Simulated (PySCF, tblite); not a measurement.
# GaH₇O₆SSi₃, a small molecule taken as a stand-in for a surface group (silica 3-ring, OH): infrared bands, NMR shifts, core binding energies and electronic excitations

Aim: the infrared bands, NMR shifts, core binding energies and electronic excitations of `[OH][Ga]([OH])[S][Si]1(O)O[SiH2]O[SiH2]O1`.

Programs: tblite 0.8.0 and PySCF 2.14.0. All values are calculated, for the isolated system unless a continuum is named. Atoms count from 0, parts from 1.

### Step 1. The system as given

18 atoms, charge 0, multiplicity 1; geometry: distance geometry start.

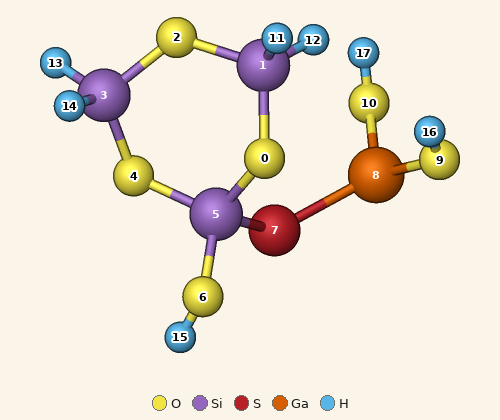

The starting geometry (oxygen yellow, silicon purple, sulfur red, gallium orange, hydrogen blue), atoms numbered.

### Step 2. Relaxing the cluster with GFN2-xTB

Job settings and geometry (Å):

```
{"job": {"kind": "relax", "xc": "GFN2-xTB", "basis": "xTB"}, "charge": 0, "multiplicity": 1}
O      0.667781    -0.453949    -0.277356
Si    -0.411983    -0.085798     1.067631
O     -1.960015     0.512086     0.386089
Si    -2.344623     0.578672    -1.351834
O     -0.892916     0.911536    -2.280306
Si     0.726863     0.385349    -1.818309
O      1.365273    -0.723527    -3.057609
S      2.023756     2.099509    -1.642537
Ga     2.975622     2.825733     0.277271
O      3.555279     1.485440     1.454956
O      2.216477     4.353964     1.053767
H     -0.686791    -1.250878     1.814896
H      0.161606     0.898371     1.892577
H     -3.312981     1.608745    -1.578288
H     -2.896899    -0.665264    -1.726498
H      1.549007    -0.471011    -3.978022
H      2.986648     0.833583     1.865469
H      1.531352     4.335544     1.754624
```

Level: GFN2-xTB geometry optimisation, gas phase.

Run with:

```
> OMP_NUM_THREADS=1 python cluster_run.py task.json out
```

The driver reads the jobs from task.json and runs them one after another.

Standard output:

```text
step      E/eV     max force
  0   -1034.26716    4.059
  1   -1035.18811    2.450
  2   -1036.06194    2.215
  3   -1036.23921    1.350
  4   -1036.53138    1.164
  5   -1036.66323    1.241
  6   -1036.82809    0.972
  7   -1036.95952    0.985
  8   -1037.06214    0.814
  9   -1037.12456    0.436
 10   -1037.15342    0.354
 11   -1037.18092    0.372
 12   -1037.21787    0.523
 13   -1037.26141    0.648
 14   -1037.30122    0.512
 15   -1037.32836    0.317
 16   -1037.35155    0.354
 17   -1037.38091    0.599
 18   -1037.40360    0.933
 19   -1037.44284    0.760
 20   -1037.47386    0.432
 21   -1037.51410    0.584
 22   -1037.52724    0.520
 23   -1037.55708    0.547
 24   -1037.57547    1.622
 25   -1037.61986    0.423
 26   -1037.63698    0.255
 27   -1037.65385    0.838
 28   -1037.66513    0.342
 29   -1037.67532    0.239
 30   -1037.69206    0.256
 31   -1037.70439    0.290
 32   -1037.71232    0.279
 33   -1037.72218    0.331
 34   -1037.73330    0.354
 35   -1037.74327    0.310
 36   -1037.75283    0.255
 37   -1037.75970    0.260
 38   -1037.76574    0.243
 39   -1037.77251    0.272
 40   -1037.78509    0.340
 41   -1037.79932    0.383
 42   -1037.81236    0.474
 43   -1037.82112    0.362
 44   -1037.82932    0.286
 45   -1037.83806    0.380
 46   -1037.85060    0.432
 47   -1037.86869    0.405
 48   -1037.88341    0.355
 49   -1037.89286    0.294
 50   -1037.89977    0.215
 51   -1037.90590    0.218
 52   -1037.91223    0.303
 53   -1037.91918    0.335
 54   -1037.92865    0.322
 55   -1037.93647    0.224
 56   -1037.94173    0.295
 57   -1037.94652    0.168
 58   -1037.95040    0.156
 59   -1037.95376    0.143
 60   -1037.95867    0.177
 61   -1037.96351    0.188
 62   -1037.96780    0.202
 63   -1037.97134    0.124
 64   -1037.97357    0.091
 65   -1037.97587    0.119
 66   -1037.97820    0.125
 67   -1037.98155    0.174
 68   -1037.98458    0.172
 69   -1037.98626    0.170
 70   -1037.98779    0.121
 71   -1037.98940    0.142
 72   -1037.99085    0.091
 73   -1037.99175    0.200
 74   -1037.99302    0.089
 75   -1037.99423    0.084
 76   -1037.99597    0.103
 77   -1037.99773    0.076
 78   -1037.99889    0.086
 79   -1037.99977    0.085
 80   -1038.00052    0.083
 81   -1038.00109    0.068
 82   -1038.00163    0.064
 83   -1038.00216    0.079
 84   -1038.00275    0.072
 85   -1038.00353    0.068
 86   -1038.00451    0.083
 87   -1038.00542    0.105
 88   -1038.00617    0.082
 89   -1038.00661    0.070
 90   -1038.00694    0.056
 91   -1038.00743    0.054
 92   -1038.00800    0.062
 93   -1038.00853    0.066
 94   -1038.00893    0.060
 95   -1038.00926    0.052
 96   -1038.00961    0.051
 97   -1038.01002    0.039
 98   -1038.01029    0.026
 99   -1038.01041    0.030
100   -1038.01053    0.031
101   -1038.01064    0.034
102   -1038.01075    0.022
103   -1038.01085    0.022
104   -1038.01092    0.019
105   -1038.01098    0.018
106   -1038.01103    0.018
107   -1038.01109    0.020
108   -1038.01116    0.024
109   -1038.01123    0.023
110   -1038.01129    0.018
111   -1038.01135    0.022
112   -1038.01140    0.020
113   -1038.01145    0.020
114   -1038.01151    0.018
115   -1038.01157    0.018
116   -1038.01163    0.018
117   -1038.01168    0.016
118   -1038.01172    0.017
119   -1038.01176    0.017
120   -1038.01181    0.014
121   -1038.01187    0.018
122   -1038.01193    0.016
123   -1038.01197    0.015
124   -1038.01201    0.016
125   -1038.01205    0.016
126   -1038.01209    0.014
127   -1038.01212    0.009
128   -1038.01213    0.009
129   -1038.01215    0.012
130   -1038.01217    0.014
131   -1038.01219    0.011
132   -1038.01221    0.011
133   -1038.01223    0.010
134   -1038.01225    0.012
135   -1038.01227    0.014
136   -1038.01231    0.016
137   -1038.01234    0.018
138   -1038.01236    0.014
139   -1038.01238    0.009
140   -1038.01239    0.010
141   -1038.01240    0.007
```

The steps of the relaxation:

| step | energy from step 0 (eV) | largest force (eV/Å) |
| --- | --- | --- |
| 0 | 0.0000 | 4.0592 |
| 5 | -2.3961 | 1.2414 |
| 10 | -2.8863 | 0.3538 |
| 15 | -3.0612 | 0.3169 |
| 20 | -3.2067 | 0.4321 |
| 25 | -3.3527 | 0.4237 |
| 30 | -3.4249 | 0.2565 |
| 35 | -3.4761 | 0.3100 |
| 40 | -3.5179 | 0.3401 |
| 45 | -3.5709 | 0.3801 |
| 50 | -3.6326 | 0.2142 |
| 55 | -3.6693 | 0.2239 |
| 60 | -3.6915 | 0.1772 |
| 65 | -3.7087 | 0.1191 |
| 70 | -3.7206 | 0.1212 |
| 75 | -3.7271 | 0.0832 |
| 80 | -3.7334 | 0.0831 |
| 85 | -3.7364 | 0.0679 |
| 90 | -3.7398 | 0.0559 |
| 95 | -3.7421 | 0.0519 |
| 100 | -3.7434 | 0.0307 |
| 105 | -3.7438 | 0.0176 |
| 110 | -3.7441 | 0.0181 |
| 115 | -3.7444 | 0.0182 |
| 120 | -3.7446 | 0.0145 |
| 125 | -3.7449 | 0.0164 |
| 130 | -3.7450 | 0.0140 |
| 135 | -3.7451 | 0.0136 |
| 140 | -3.7452 | 0.0097 |
| 141 | -3.7452 | 0.0073 |

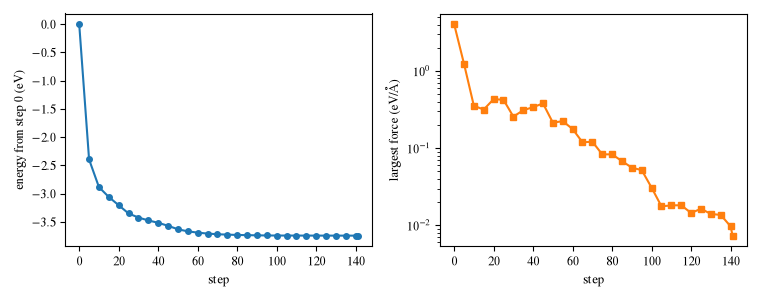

Energy and force, step by step.

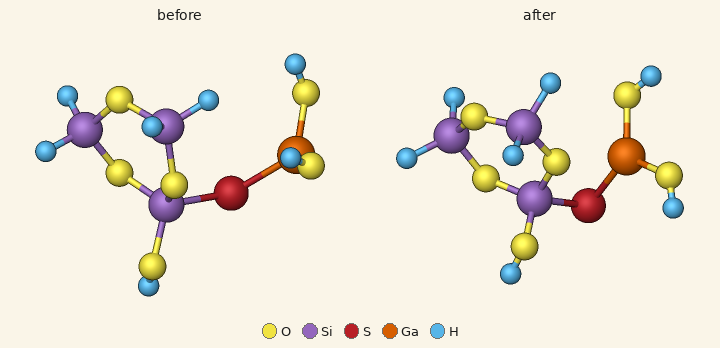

Before and after, at one scale.

Close pairs (by a distance rule), those that changed most:

```
   bond  before (Å)  after (Å)  change (Å)
 Si1–O2       1.794      1.619      -0.175
 Si5–O6       1.781      1.619      -0.163
 O2–Si3       1.781      1.630      -0.152
 O4–Si5       1.765      1.613      -0.152
Ga8–O10       1.875      1.750      -0.125
 Ga8–O9       1.876      1.753      -0.123
 Si3–O4       1.755      1.633      -0.122
 O0–Si1       1.764      1.649      -0.114
```

### Step 3. Infrared spectrum: GFN2-xTB

Job settings and geometry (Å):

```
{"job": {"kind": "ir", "xc": "GFN2-xTB", "basis": "xTB"}, "charge": 0, "multiplicity": 1}
O      0.328265    -0.339820     0.421719
Si    -0.942923    -0.882772     1.321321
O     -2.293160    -0.699553     0.447147
Si    -2.578805    -0.203951    -1.078707
O     -1.128556    -0.077901    -1.818455
Si     0.350885    -0.316207    -1.221335
O      0.892606    -1.792814    -1.603131
S      1.661633     1.257890    -1.728465
Ga     1.838322     1.390070     0.509518
O      3.173256     0.703425     1.415362
O      0.889053     2.582558     1.368618
H     -0.707820    -2.308620     1.491363
H     -1.002088     0.025026     2.450157
H     -3.146727     1.129709    -1.028671
H     -3.260080    -1.301670    -1.741706
H      0.978623    -2.064215    -2.514225
H      3.785928     0.063479     1.059743
H      1.161590     2.835366     2.249748
```

With the program's defaults for keys left out, this is: GFN2-xTB harmonic vibrations, gas phase.

Standard output:

```text
mode    cm-1     km/mol
  1      -7.2      0.86
  2      45.1      0.75
  3      72.3      2.40
  4      75.3      0.51
  5     105.0      5.06
  6     110.7      6.17
  7     118.1      2.35
  8     141.8      9.38
  9     151.6      3.62
 10     156.1      1.23
 11     168.0     27.64
 12     210.8     74.26
 13     245.7    106.16
 14     254.9     27.81
 15     267.7    110.43
 16     283.1     40.33
 17     289.6      4.18
 18     310.4    139.80
 19     348.1     29.51
 20     386.4      7.20
 21     503.2    110.24
 22     535.4    140.12
 23     552.8     76.05
 24     562.7      0.97
 25     572.5     32.82
 26     577.6     43.56
 27     593.5     33.06
 28     606.0    171.88
 29     609.3    168.02
 30     629.7     13.14
 31     653.3     44.64
 32     663.1     77.10
 33     724.1    207.07
 34     755.8    288.40
 35     767.1    342.08
 36     789.0    140.55
 37     805.7    288.67
 38     911.4    226.30
 39     918.0    259.43
 40     997.2    483.03
 41    1061.8    780.71
 42    2338.7    169.68
 43    2355.9    355.24
 44    2369.9    144.61
 45    2386.9    207.66
 46    3623.4     34.46
 47    3650.8     58.16
 48    3654.9     39.77
```

The strongest bands and the atoms that carry them:

```csv
cm⁻¹,km/mol,atoms
756,288.4,"H11 45 %, H12 39 %"
767,342.1,"H14 40 %, H13 39 %"
806,288.7,"Si3 17 %, H11 13 %, H12 12 %, H15 12 %"
997,483.0,"O4 34 %, O2 27 %, O0 13 %"
1062,780.7,"O2 42 %, O4 33 %, Si5 11 %"
2356,355.2,H14 88 %
```

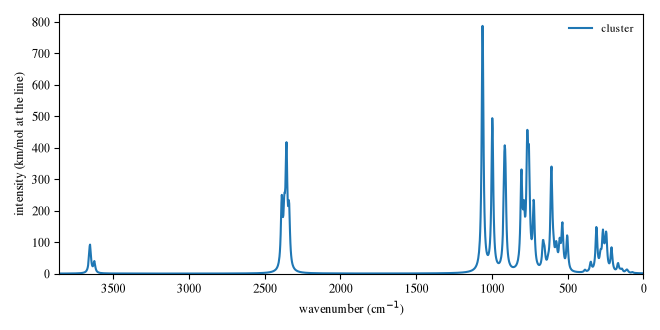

Infrared spectrum, unscaled, lines 14 cm⁻¹ wide.

### Step 4. NMR shieldings: PBE0/pcSseg-1

Same as in step 3 but for these lines:

```diff
@@ -1,2 +1,2 @@
-{"job": {"kind": "ir", "xc": "GFN2-xTB", "basis": "xTB"}, "charge": 0, "multiplicity": 1}
+{"job": {"kind": "nmr", "xc": "PBE0", "basis": "pcSseg-1"}, "charge": 0, "multiplicity": 1}
 O      0.328265    -0.339820     0.421719
```

Method: GIAO PBE0/pcSseg-1 NMR shielding, non-relativistic, gas phase.

Standard output:

```text
coarse grid: 81352 points
cycle   1  E = -3645.4497226887  dE =  1.576e+00  |g| = 1.951e+00  |ddm| = 4.544e+00
cycle   2  E = -3644.6047170490  dE =  8.450e-01  |g| = 2.915e+00  |ddm| = 3.170e+00
cycle   3  E = -3645.9913574109  dE = -1.387e+00  |g| = 2.860e-01  |ddm| = 2.263e+00
cycle   4  E = -3646.0061631558  dE = -1.481e-02  |g| = 1.241e-01  |ddm| = 3.120e-01
cycle   5  E = -3646.0085878420  dE = -2.425e-03  |g| = 2.613e-02  |ddm| = 9.090e-02
cycle   6  E = -3646.0087189663  dE = -1.311e-04  |g| = 8.571e-03  |ddm| = 3.046e-02
cycle   7  E = -3646.0087317156  dE = -1.275e-05  |g| = 2.633e-03  |ddm| = 8.904e-03
cycle   8  E = -3646.0087330491  dE = -1.334e-06  |g| = 6.080e-04  |ddm| = 2.483e-03
final grid: 165672 points
cycle   9  E = -3646.0087529499  dE = -7.326e-09  |g| = 8.909e-04  |ddm| = 2.047e-03
cycle  10  E = -3646.0087527183  dE =  2.316e-07  |g| = 1.454e-03  |ddm| = 1.598e-03
cycle  11  E = -3646.0087530907  dE = -3.724e-07  |g| = 9.819e-05  |ddm| = 9.608e-04
cycle  12  E = -3646.0087530926  dE = -1.826e-09  |g| = 1.486e-05  |ddm| = 1.020e-04
cycle  13  E = -3646.0087530926  dE = -3.911e-11  |g| = 6.438e-06  |ddm| = 1.637e-05
converged SCF energy = -3646.0087530926

GIAO shielding tensors (ppm)
atom      isotropic    diamagn.    paramagn.     s11        s22        s33       span
  0 O      205.005     413.655    -208.650    153.332    217.449    244.234     90.902
  1 Si     384.810     883.127    -498.317    362.331    384.375    407.722     45.391
  2 O      249.694     404.240    -154.546    186.752    231.753    330.577    143.825
  3 Si     384.116     881.751    -497.635    370.486    374.547    407.314     36.828
  4 O      218.860     404.461    -185.602    180.735    214.982    260.862     80.128
  5 Si     396.752     884.088    -487.336    349.407    390.044    450.806    101.399
  6 O      252.001     388.121    -136.120    212.173    247.140    296.689     84.516
  7 S      753.471    1061.298    -307.827    676.245    721.818    862.349    186.104
  8 Ga    1483.501    2643.571   -1160.071   1184.571   1599.456   1666.476    481.905
  9 O      285.181     394.399    -109.218    236.039    290.645    328.858     92.819
 10 O      311.277     391.696     -80.419    285.527    312.290    336.014     50.487
 11 H       26.481      30.683      -4.202     22.622     24.072     32.749     10.127
 12 H       26.595      31.663      -5.067     21.936     25.953     31.897      9.960
 13 H       26.420      29.847      -3.426     23.057     23.781     32.423      9.365
 14 H       26.571      28.473      -1.902     22.626     23.683     33.404     10.778
 15 H       28.993      30.252      -1.259     21.677     22.496     42.807     21.130
 16 H       29.603      33.513      -3.910     21.135     24.181     43.492     22.357
 17 H       30.125      30.882      -0.757     20.953     23.238     46.183     25.230
```

It took 1.8 min on 1 thread of Arm Neoverse V2, shared host; peak memory 1.6 GiB.

Shifts follow as δ = σ(reference) − σ, with reference shieldings (ppm) from runs at the same level and on the same kind of geometry: 1H TMS 31.72, 29Si TMS 349.2, 17O H2O 336.1, 33S CS2 504. The references are single molecules in the gas phase, so shifts against H2O, NH3, PH3, H3PO4 or CFCl3 are not on the usual liquid scales and can be off by tens of ppm.

| atoms | environment | σ (ppm) | δ (ppm) |
| --- | --- | --- | --- |
| H13 | hydrogen on a silicon bonded to 2 O | 26.42 | 5.30 |
| H11 | hydrogen on a silicon bonded to 2 O | 26.48 | 5.24 |
| H14 | hydrogen on a silicon bonded to 2 O | 26.57 | 5.15 |
| H12 | hydrogen on a silicon bonded to 2 O | 26.60 | 5.12 |
| H15 | hydrogen on an oxygen bonded to Si | 28.99 | 2.72 |
| H16 | hydrogen on an oxygen bonded to Ga | 29.60 | 2.11 |
| H17 | hydrogen on an oxygen bonded to Ga | 30.12 | 1.59 |
| O0 | oxygen bonded to 2 Si | 205.0 | 131.1 |
| O4 | oxygen bonded to 2 Si | 218.9 | 117.2 |
| O2 | oxygen bonded to 2 Si | 249.7 | 86.4 |
| O6 | oxygen bonded to Si, H | 252.0 | 84.1 |
| O9 | oxygen bonded to Ga, H | 285.2 | 50.9 |
| O10 | oxygen bonded to Ga, H | 311.3 | 24.8 |
| Si3 | silicon bonded to 2 O, 2 H | 384.1 | -35.0 |
| Si1 | silicon bonded to 2 O, 2 H | 384.8 | -35.7 |
| Si5 | silicon bonded to 3 O, S | 396.8 | -47.6 |
| S7 | sulfur bonded to Ga, Si | 753 | -250 |
| Ga8 | Ga bonded to 2 O, S | 1484 | – |

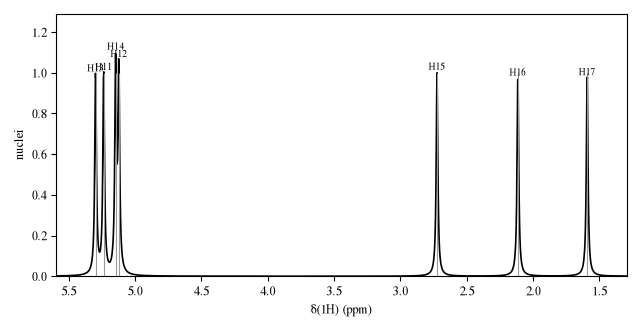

1H lines at the computed shifts, without couplings. Lines are broadened to a width of 0.01 ppm (Lorentzian).

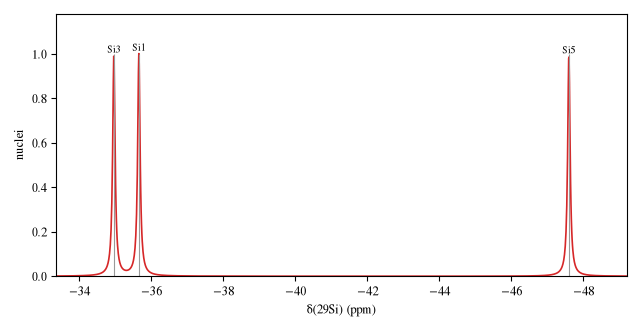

29Si lines at the computed shifts, without couplings. Lines are broadened to a width of 0.08 ppm (Lorentzian).

The run also stored atomic charges by several schemes (e):

```csv
atoms,Mulliken,IAO,Hirshfeld,ESP fit
O0,-0.84,-0.85,-0.26,-0.37
Si1,1.05,1.22,0.49,0.71
O2,-0.74,-0.89,-0.30,-0.47
Si3,1.02,1.22,0.48,0.68
O4,-0.72,-0.88,-0.31,-0.39
Si5,1.27,1.47,0.47,0.60
O6,-0.52,-0.78,-0.30,-0.69
S7,-0.52,-0.47,-0.23,-0.40
Ga8,1.02,0.99,0.51,0.94
O9,-0.64,-0.77,-0.39,-0.77
O10,-0.65,-0.77,-0.38,-0.80
```

IAO charges:

O0 -0.85; Si1 1.22; O2 -0.89; Si3 1.22; O4 -0.88; Si5 1.47; O6 -0.78; S7 -0.47; Ga8 0.99; O9 -0.77; O10 -0.77; H11 -0.15; H12 -0.13; H13 -0.15; H14 -0.15; H15 0.38; H16 0.36; H17 0.36

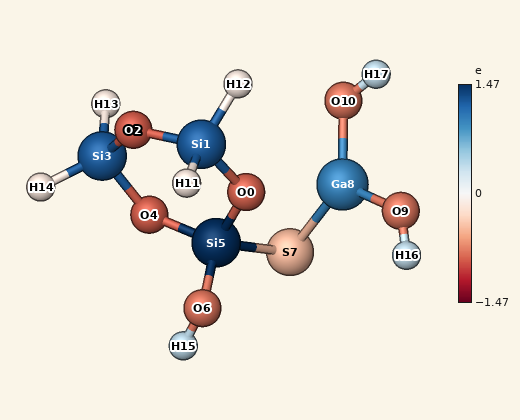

IAO charges, as colours on the atoms.

Mayer bond orders: O0–Si1 0.80, Si1–O2 0.96, O2–Si3 0.91, Si3–O4 0.91, O4–Si5 0.98, Si5–O6 1.11, Si5–S7 1.02, S7–Ga8 0.92, Ga8–O9 0.95, Ga8–O10 0.93, Si5–O0 0.80.

Ring of atoms O0, Si1, O2, Si3, O4, Si5: NICS(0) -2.6, NICS(1) -0.4, NICS(1)zz 3.6 ppm (means of both faces).

Orbitals, density, ELF and potential are computed afterwards from the orbital file.

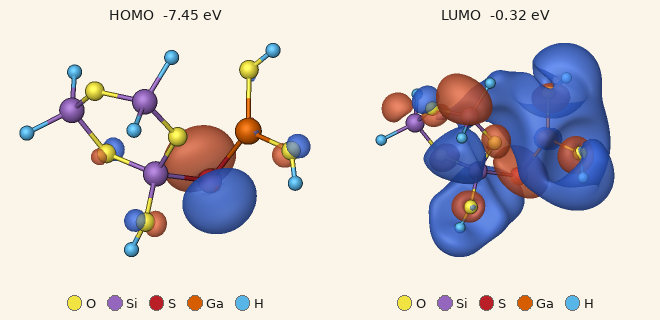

Frontier orbitals at PBE0/pcSseg-1; each surface holds 70 % of the orbital's density, blue and red mark the sign.

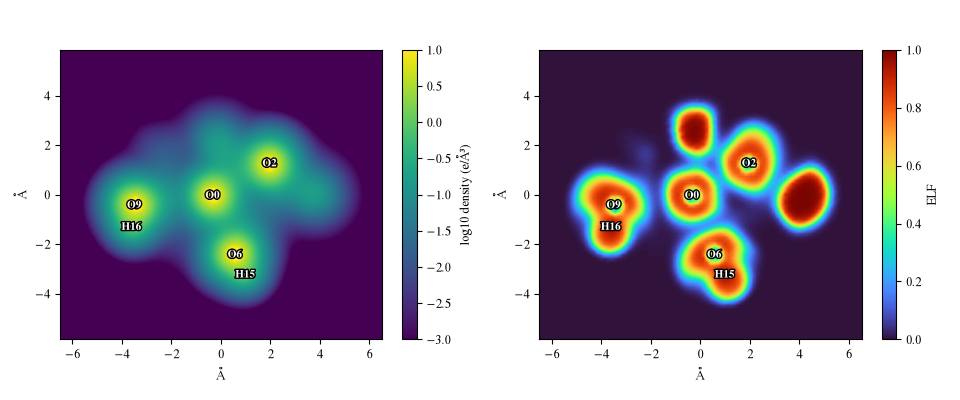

Density (left) and ELF (right) in a plane through or near 6 of the atoms.

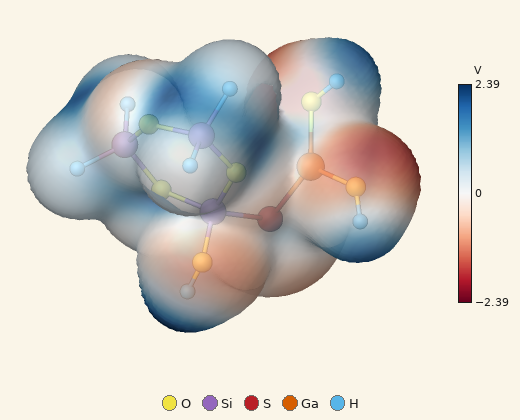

Electrostatic potential on the surface of density 0.002 e/bohr³; red is low, blue high. It runs from -1.65 V near O10 to 2.39 V near H15.

(Part 1 of 2 ends here.)
